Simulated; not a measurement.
## Nudged elastic band, with input and output: WH4F2 (part 1 of 2)

The run: nudged elastic band of WH4F2. Method and program: RKS B3LYP-D4/def2-SVP.

The run did not end well. It belongs to a series of runs on one base structure; here: band between the two ends.

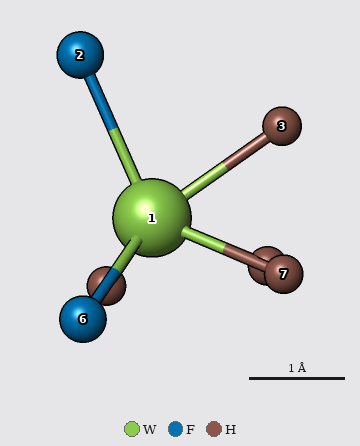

The starting structure (ball-and-stick view, seen at a tilt; atoms are numbered from 1 in the order of the input). Sticks mark near contacts.

Input
```yaml
crystal:
  periodic: [false, false, false]
  atoms:
    - { symbol: W, position_ang: [0.03105, -0.219852, 0.324396] }
    - { symbol: F, position_ang: [0.692862, -0.222794, 2.077525] }
    - { symbol: H, position_ang: [1.367195, 0.78028, 0.176366] }
    - { symbol: H, position_ang: [-0.20628, 1.16891, -0.602024] }
    - { symbol: H, position_ang: [-1.490957, 0.520061, 0.404557] }
    - { symbol: F, position_ang: [-0.277823, -1.962863, -0.290869] }
    - { symbol: H, position_ang: [0.823552, -0.193741, -1.150451] }
basis:
  gaussian: { orbitals: def2-SVP }
hamiltonian:
  xc: b3lyp
  dispersion: d4
neb:
  order_check: false
  images: 5
  f_tol: 0.05
  max_iterations: 45
  optimiser: lbfgs
  climbing: true
  final_atoms:
    - { symbol: W, position_ang: [-0.17086712, -0.17104706, 0.32121774] }
    - { symbol: F, position_ang: [0.14006292, 0.96316679, 1.73212861] }
    - { symbol: H, position_ang: [1.85259157, -0.05413497, 0.08157346] }
    - { symbol: H, position_ang: [1.58288199, 0.47135621, -0.49329142] }
    - { symbol: H, position_ang: [-1.77423427, -0.52519778, 0.80796272] }
    - { symbol: F, position_ang: [0.01076741, -1.71684147, -0.65418208] }
    - { symbol: H, position_ang: [-0.70160349, 0.90269928, -0.85590903] }
  initial_path:
    images:
      - { positions_ang: [[0.03105, -0.219852, 0.324396], [0.692862, -0.222794, 2.077525], [1.367195, 0.78028, 0.176366], [-0.20628, 1.16891, -0.602024], [-1.490957, 0.520061, 0.404557], [-0.277823, -1.962863, -0.290869], [0.823552, -0.193741, -1.150451]] }
      - { positions_ang: [[0.02305006, -0.15084582, 0.21366353], [0.74277837, -0.09509147, 2.00374827], [1.47578657, 0.54241152, 0.42009047], [-0.13270082, 1.34576293, -0.45807533], [-1.56421362, 0.34214337, 0.23796609], [-0.185521, -1.92675997, -0.13829671], [0.58041945, -0.18761956, -1.33959631]] }
      - { positions_ang: [[0.01505013, -0.08183964, 0.10293107], [0.79269474, 0.03261106, 1.92997153], [1.58437813, 0.30454303, 0.66381495], [-0.05912164, 1.52261585, -0.31412667], [-1.63747024, 0.16422574, 0.07137518], [-0.09321901, -1.89065693, 0.01427557], [0.3372869, -0.18149811, -1.52874163]] }
      - { positions_ang: [[0.00705019, -0.01283346, -0.0078014], [0.84261111, 0.16031359, 1.8561948], [1.6929697, 0.06667455, 0.90753942], [0.01445753, 1.69946878, -0.170178], [-1.71072686, -0.01369189, -0.09521573], [-0.00091701, -1.8545539, 0.16684786], [0.09415435, -0.17537667, -1.71788694]] }
      - { positions_ang: [[-0.05225558, -0.06557133, 0.10187165], [0.60842838, 0.42793132, 1.8148394], [1.74617699, 0.02640471, 0.63221744], [0.53726568, 1.29009792, -0.27788247], [-1.731896, -0.18419385, 0.20584375], [0.00297779, -1.80864976, -0.10682879], [-0.17109826, 0.18398198, -1.43056097]] }
      - { positions_ang: [[-0.11156135, -0.1183092, 0.21154469], [0.37424565, 0.69554905, 1.77348401], [1.79938428, -0.01386513, 0.35689545], [1.06007384, 0.88072706, -0.38558695], [-1.75306514, -0.35469582, 0.50690323], [0.0068726, -1.76274561, -0.38050543], [-0.43635088, 0.54334063, -1.143235]] }
      - { positions_ang: [[-0.17086712, -0.17104706, 0.32121774], [0.14006292, 0.96316679, 1.73212861], [1.85259157, -0.05413497, 0.08157346], [1.58288199, 0.47135621, -0.49329142], [-1.77423427, -0.52519778, 0.80796272], [0.01076741, -1.71684147, -0.65418208], [-0.70160349, 0.90269928, -0.85590903]] }
```

Run as:
```bash
dft run input.yaml --threads 1 --pin off --max-ram 2048MiB --backend cpu --events-out ev --progress --plain --runs-dir out
```

Log
```
Engine: dft, x86_64-unknown-linux-gnu
Functional definition: B3LYP
  parameter a0 = 0.2
  parameter ax = 0.72
  parameter ac = 0.81
  exchange = (1 - a0 - ax)*slater_x + ax*b88_x + a0*exact_x
  correlation = (1 - ac)*vwn_rpa_c + ac*lyp_c
854 factors; integrals over basis functions are off by at most 3.1e-4 eV
mean field evaluation 1: about -7318.0148 eV, gradient 4.6e1 eV
mean field evaluation 2: about -7298.9461 eV, gradient 1.2e2 eV
mean field evaluation 4: about -7321.6681 eV, gradient 2.7e0 eV
mean field evaluation 8: about -7321.7277 eV, gradient 1.2e-1 eV
mean field evaluation 16: about -7321.7278 eV, gradient 1.6e-5 eV
mean field -7321.72775001 eV, -269.0685319677 hartree, gradient 1.6e-5 eV, S^2 0.000000; 0 other end points of the search recorded, 0 dependent functions left out
the calculation of the forces begins
reference -7321.72803304 eV, -269.0685423686 hartree; 18, 18 occupied and 62, 62 virtual orbitals, 854 factors
854 factors; integrals over basis functions are off by at most 9.8e-4 eV
mean field evaluation 32: about -7321.4485 eV, gradient 6.5e-5 eV
mean field -7321.44848525 eV, -269.0582691769 hartree, gradient 6.5e-5 eV, S^2 0.000000; 0 other end points of the search recorded, 0 dependent functions left out
[... from here on the field's lines of each further geometry are left out, up to the last ...]
NEB iter   1: max|band force component| = 4.741e0 eV/Å  barrier→ = 5.8074 eV  barrier← = 5.5220 eV  Δτ_max = 0.0728 Å  (276 SCF iters)
NEB iter   2: max|band force component| = 2.628e0 eV/Å  barrier→ = 5.3697 eV  barrier← = 5.0844 eV  Δτ_max = 0.1217 Å  (218 SCF iters)
NEB iter   3: max|band force component| = 1.477e0 eV/Å  barrier→ = 4.7879 eV  barrier← = 4.5025 eV  Δτ_max = 0.1086 Å  (206 SCF iters)
NEB iter   4: max|band force component| = 2.615e0 eV/Å  barrier→ = 4.2438 eV  barrier← = 3.9584 eV  Δτ_max = 0.0527 Å  (199 SCF iters)
NEB iter   5: max|band force component| = 1.809e0 eV/Å  barrier→ = 4.0775 eV  barrier← = 3.7921 eV  Δτ_max = 0.0953 Å  (188 SCF iters)
NEB iter   6: max|band force component| = 3.617e0 eV/Å  barrier→ = 3.5470 eV  barrier← = 3.2617 eV  Δτ_max = 0.0673 Å  (187 SCF iters)
NEB iter   7: max|band force component| = 2.351e0 eV/Å  barrier→ = 3.3333 eV  barrier← = 3.0479 eV  Δτ_max = 0.0522 Å  (181 SCF iters)
NEB iter   8: max|band force component| = 2.628e0 eV/Å  barrier→ = 3.0417 eV  barrier← = 2.7563 eV  Δτ_max = 0.0471 Å  (174 SCF iters)
NEB iter   9: max|band force component| = 2.247e0 eV/Å  barrier→ = 2.8576 eV  barrier← = 2.5722 eV  Δτ_max = 0.1112 Å  (182 SCF iters)
NEB iter  10: max|band force component| = 4.674e0 eV/Å  barrier→ = 2.6124 eV  barrier← = 2.3270 eV  Δτ_max = 0.0770 Å  (180 SCF iters)
NEB iter  11: max|band force component| = 2.185e0 eV/Å  barrier→ = 2.5624 eV  barrier← = 2.2770 eV  Δτ_max = 0.0297 Å  (179 SCF iters)
NEB iter  12: max|band force component| = 2.024e0 eV/Å  barrier→ = 2.5155 eV  barrier← = 2.2301 eV  Δτ_max = 0.2000 Å  (179 SCF iters)
NEB iter  13: max|band force component| = 2.438e0 eV/Å  barrier→ = 2.2029 eV  barrier← = 1.9175 eV  Δτ_max = 0.0350 Å  (177 SCF iters)
NEB iter  14: max|band force component| = 9.415e-1 eV/Å  barrier→ = 2.1555 eV  barrier← = 1.8702 eV  Δτ_max = 0.0334 Å  (174 SCF iters)
NEB iter  15: max|band force component| = 1.164e0 eV/Å  barrier→ = 2.0827 eV  barrier← = 1.7973 eV  Δτ_max = 0.0168 Å  (172 SCF iters)
NEB iter  16: max|band force component| = 8.108e-1 eV/Å  barrier→ = 2.0459 eV  barrier← = 1.7605 eV  Δτ_max = 0.0480 Å  (174 SCF iters)
NEB iter  17: max|band force component| = 1.823e0 eV/Å  barrier→ = 1.9361 eV  barrier← = 1.6507 eV  Δτ_max = 0.0261 Å  (171 SCF iters)
NEB iter  18: max|band force component| = 6.999e-1 eV/Å  barrier→ = 1.9015 eV  barrier← = 1.6161 eV  Δτ_max = 0.0240 Å  (172 SCF iters)
NEB iter  19: max|band force component| = 9.131e-1 eV/Å  barrier→ = 1.8466 eV  barrier← = 1.5612 eV  Δτ_max = 0.0131 Å  (179 SCF iters)
NEB iter  20: max|band force component| = 6.430e-1 eV/Å  barrier→ = 1.8180 eV  barrier← = 1.5326 eV  Δτ_max = 0.0367 Å  (175 SCF iters)
NEB iter  21: max|band force component| = 1.508e0 eV/Å  barrier→ = 1.7323 eV  barrier← = 1.4470 eV  Δτ_max = 0.0215 Å  (173 SCF iters)
NEB iter  22: max|band force component| = 5.906e-1 eV/Å  barrier→ = 1.7041 eV  barrier← = 1.4187 eV  Δτ_max = 0.0200 Å  (174 SCF iters)
NEB iter  23: max|band force component| = 8.376e-1 eV/Å  barrier→ = 1.7060 eV  barrier← = 1.4207 eV  Δτ_max = 0.0120 Å  (175 SCF iters)
NEB iter  24: max|band force component| = 5.798e-1 eV/Å  barrier→ = 1.7023 eV  barrier← = 1.4169 eV  Δτ_max = 0.0294 Å  (174 SCF iters)
NEB iter  25: max|band force component| = 1.296e0 eV/Å  barrier→ = 1.7006 eV  barrier← = 1.4153 eV  Δτ_max = 0.0186 Å  (172 SCF iters)
NEB iter  26: max|band force component| = 5.653e-1 eV/Å  barrier→ = 1.6919 eV  barrier← = 1.4065 eV  Δτ_max = 0.0184 Å  (173 SCF iters)
NEB iter  27: max|band force component| = 7.903e-1 eV/Å  barrier→ = 1.6853 eV  barrier← = 1.4000 eV  Δτ_max = 0.0115 Å  (176 SCF iters)
NEB iter  28: max|band force component| = 5.419e-1 eV/Å  barrier→ = 1.6785 eV  barrier← = 1.3931 eV  Δτ_max = 0.0237 Å  (177 SCF iters)
NEB iter  29: max|band force component| = 1.102e0 eV/Å  barrier→ = 1.6670 eV  barrier← = 1.3816 eV  Δτ_max = 0.0160 Å  (173 SCF iters)
NEB iter  30: max|band force component| = 5.165e-1 eV/Å  barrier→ = 1.6584 eV  barrier← = 1.3731 eV  Δτ_max = 0.0171 Å  (175 SCF iters)
NEB iter  31: max|band force component| = 7.747e-1 eV/Å  barrier→ = 1.6481 eV  barrier← = 1.3627 eV  Δτ_max = 0.0116 Å  (177 SCF iters)
NEB iter  32: max|band force component| = 1.061e0 eV/Å  barrier→ = 1.6406 eV  barrier← = 1.3552 eV  CI = image 3  Δτ_max = 0.0169 Å  (175 SCF iters)
NEB iter  33: max|band force component| = 1.028e0 eV/Å  barrier→ = 1.6994 eV  barrier← = 1.4140 eV  CI = image 3  Δτ_max = 0.2000 Å  (184 SCF iters)
NEB iter  34: max|band force component| = 3.969e0 eV/Å  barrier→ = 2.1119 eV  barrier← = 1.8265 eV  CI = image 3  Δτ_max = 0.0669 Å  (187 SCF iters)
NEB iter  35: max|band force component| = 1.745e0 eV/Å  barrier→ = 2.0149 eV  barrier← = 1.7295 eV  CI = image 3  Δτ_max = 0.0186 Å  (175 SCF iters)
NEB iter  36: max|band force component| = 1.310e0 eV/Å  barrier→ = 1.9515 eV  barrier← = 1.6661 eV  CI = image 3  Δτ_max = 0.1647 Å  (180 SCF iters)
NEB iter  37: max|band force component| = 1.819e0 eV/Å  barrier→ = 1.6541 eV  barrier← = 1.3688 eV  CI = image 3  Δτ_max = 0.0297 Å  (180 SCF iters)
NEB iter  38: max|band force component| = 1.136e0 eV/Å  barrier→ = 1.5964 eV  barrier← = 1.3111 eV  CI = image 3  Δτ_max = 0.0217 Å  (174 SCF iters)
NEB iter  39: max|band force component| = 1.037e0 eV/Å  barrier→ = 1.5518 eV  barrier← = 1.2664 eV  CI = image 3  Δτ_max = 0.2000 Å  (182 SCF iters)
NEB iter  40: max|band force component| = 1.038e0 eV/Å  barrier→ = 1.2652 eV  barrier← = 0.9798 eV  CI = image 3  Δτ_max = 0.0192 Å  (174 SCF iters)
NEB iter  41: max|band force component| = 8.195e-1 eV/Å  barrier→ = 1.2042 eV  barrier← = 0.9188 eV  CI = image 3  Δτ_max = 0.0273 Å  (170 SCF iters)
NEB iter  42: max|band force component| = 7.954e-1 eV/Å  barrier→ = 1.1322 eV  barrier← = 0.8468 eV  CI = image 3  Δτ_max = 0.1158 Å  (177 SCF iters)
NEB iter  43: max|band force component| = 1.231e0 eV/Å  barrier→ = 0.9376 eV  barrier← = 0.6522 eV  CI = image 3  Δτ_max = 0.0233 Å  (169 SCF iters)
NEB iter  44: max|band force component| = 7.273e-1 eV/Å  barrier→ = 0.8843 eV  barrier← = 0.5989 eV  CI = image 3  Δτ_max = 0.0168 Å  (170 SCF iters)
the calculation of the forces begins
reference -7320.92721784 eV, -269.0391129529 hartree; 18, 18 occupied and 62, 62 virtual orbitals, 853 factors
these checks for a lower state are left out or cut short: starts, cluster_reference, orbital_swaps, neighbouring_geometries, increment
853 factors; integrals over basis functions are off by at most 1.0e-3 eV
mean field -7321.10555635 eV, -269.0456667722 hartree, gradient 2.2e-5 eV, S^2 0.000000; 0 other end points of the search recorded, 0 dependent functions left out
the calculation of the forces begins
reference -7321.10583989 eV, -269.0456771922 hartree; 18, 18 occupied and 62, 62 virtual orbitals, 853 factors
NEB iter  45: max|band force component| = 6.422e-1 eV/Å  barrier→ = 0.8497 eV  barrier← = 0.5644 eV  CI = image 3  Δτ_max = 0.1649 Å  (180 SCF iters)
```

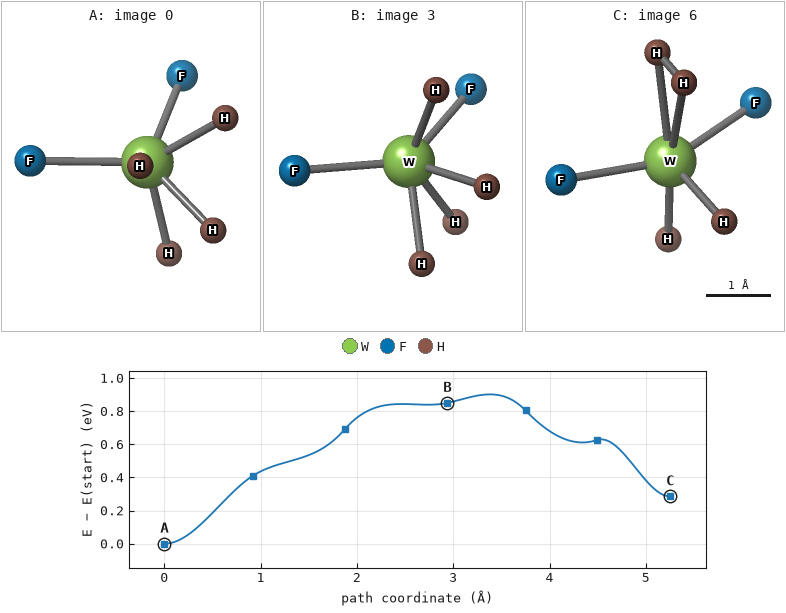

Images of the last band (counted from 0; ball-and-stick, seen at a tilt) above the energy along the path; the line is a cubic interpolation that uses the forces. The highest image is number 3, 0.850 eV above the start and 0.564 eV above the end (the climbing image); the end lies 0.285 eV above the start. The path is 5.25 Å long. The band had not converged after 45 iterations.

The B3LYP-D4/def2-SVP path search behind this (7 atoms in its input) lasted 17 min of wall time on one thread of AMD EPYC 7R43 (Zen 3), with a peak memory of 0.17 GiB. The host was shared with other jobs. The program was a development build.
